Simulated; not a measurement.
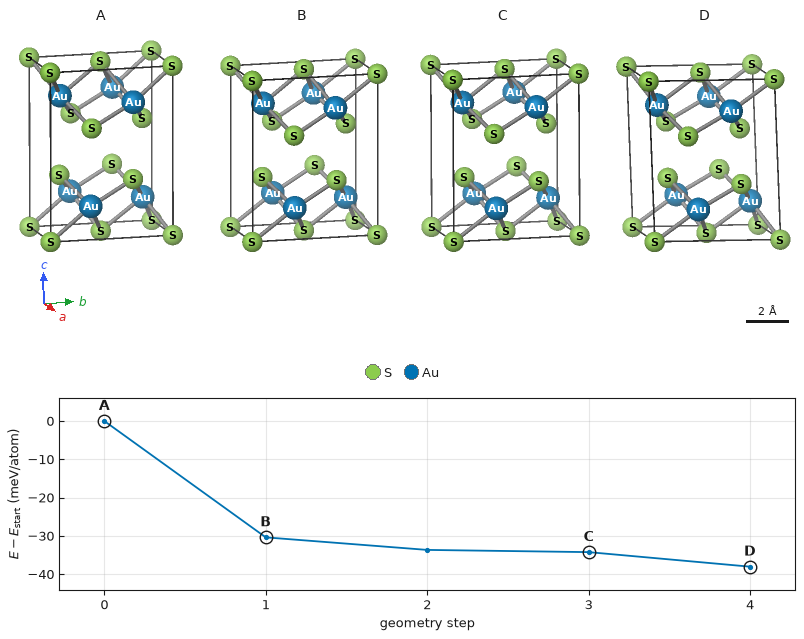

Frames of a relaxation of a crystal of Au2S3 (a generated structure, set up in P1) (coarse preliminary run), marked on the history of the run. A ball-and-stick model of the cell of the calculation, seen slightly off an axis.

Level of theory: DFT PBE+D3(BJ), scalar-relativistic, plane waves, PAW. (plane-wave cutoff 420 eV; k-point mesh 6 × 4 × 4; occupations gaussian; smearing width 0.2 eV; no spin polarisation; cell and atoms relaxed; force threshold 0.025 eV/Å; at most 60 steps)

What happens along the run?

The run was cut off at its time limit before the relaxation converged, so the last structure is only a point on the way. An S atom moves most relative to the cell: 0.31 Å roughly along [1 2 0]. By element the largest moves are S 0.31 Å, Au 0.23 Å. The drawn cell changes as follows: a 3.654 → 3.682 Å (+0.8 %), b 6.203 → 6.357 Å (+2.5 %), c 8.361 → 7.951 Å (−4.9 %), α 90.6° → 94.7°, β 90.5° → 90.0°, γ 91.4° → 90.0°; the volume changes by −2.1 %. Near-neighbour distances that change, for instance: Au–S 2.758 → 2.597 Å, Au–S 2.594 → 2.436 Å, Au–S 2.320 → 2.462 Å, Au–S 2.532 → 2.630 Å. Among the angles between lasting bonds that change: S–Au–S 167.7° → 174.0°, S–Au–S 83.3° → 89.1°, Au–S–Au 83.3° → 89.1°. The space group stays P1 (No. 1). The energy falls by 38.0 meV per atom in 4 geometry steps. The largest force component goes from 1.2 to 0.19 eV/Å. Pressure: 0.75 GPa at the start and 0.61 GPa at the end. Cost: 4.9 min on 1 thread of Arm Neoverse V2 (shared host), peak memory 0.7 GiB. From step 0 to 1: S and Au atoms move most (0.11 Å), volume −2.5 %, energy −30.4 meV per atom. From step 1 to 3: an S atom moves most (0.08 Å), volume +1.5 %, energy −3.9 meV per atom. From step 3 to 4: S atoms move most (0.20 Å), volume −1.1 %, energy −3.8 meV per atom.

```
step  E − E(0), meV/atom  largest force component, eV/Å  pressure, GPa  volume, Å³/atom
   0                0.00                         1.2395           0.75           18.941
   1              -30.37                         0.3068           0.73           18.474
   2              -33.65                         0.1222          -0.22           18.783
   3              -34.23                         0.0733          -0.14           18.745
   4              -38.03                         0.1853           0.61           18.546
```
